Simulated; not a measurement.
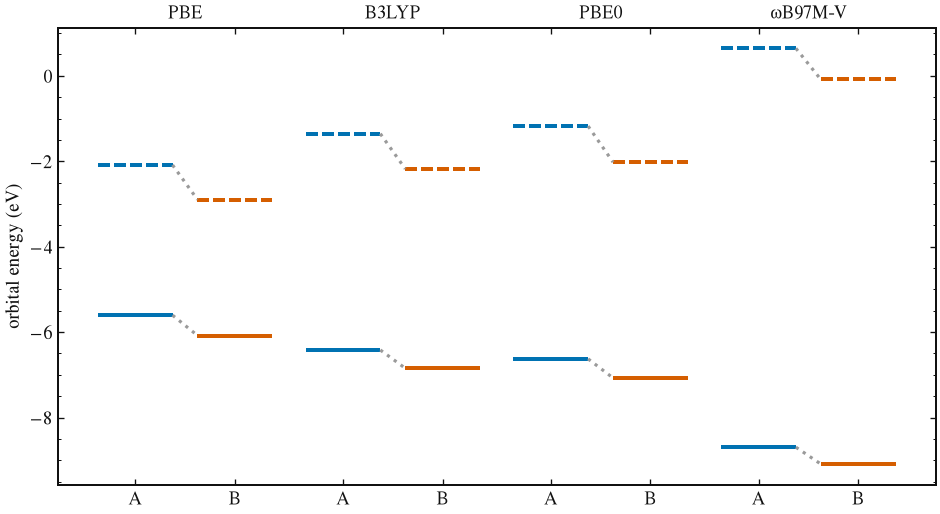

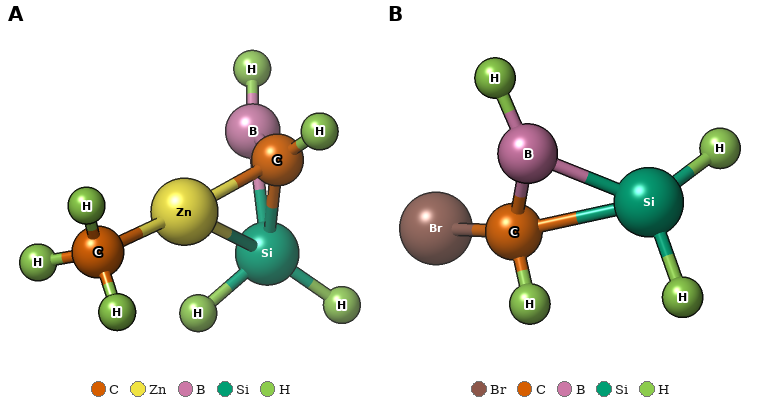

One change: A, C₂H₇BSiZn (SMILES [CH3][Zn][CH]1B[SiH2]1), becomes B, CH₄BBrSi (SMILES Br[C@@H]1B[SiH2]1). CH₃Zn (bound through Zn) on C is replaced by Br. HOMO (solid) and LUMO (dashed) computed in def2-TZVPP at PBE0-D4/def2-TZVP geometries, both minima by their frequencies, gas phase. Empty levels above zero depend strongly on the basis.

### What does the change do to HOMO and LUMO?

PBE: the HOMO falls by 0.48 eV, the LUMO falls by 0.81 eV, and the separation goes from 3.52 to 3.18 eV. B3LYP: the HOMO falls by 0.43 eV, the LUMO falls by 0.82 eV, and the separation goes from 5.06 to 4.67 eV. PBE0: the HOMO falls by 0.45 eV, the LUMO falls by 0.84 eV, and the separation goes from 5.45 to 5.05 eV. ωB97M-V: the HOMO falls by 0.39 eV, the LUMO falls by 0.73 eV, and the separation goes from 9.34 to 9.00 eV.

### Do the functionals agree on the effect?

They agree on the direction for both levels; the HOMO shift lies between −0.48 and −0.39 eV and the LUMO shift between −0.84 and −0.73 eV, while the separations themselves differ by up to 5.8 eV between functionals.

Caveats: one conformer of each flexible molecule.
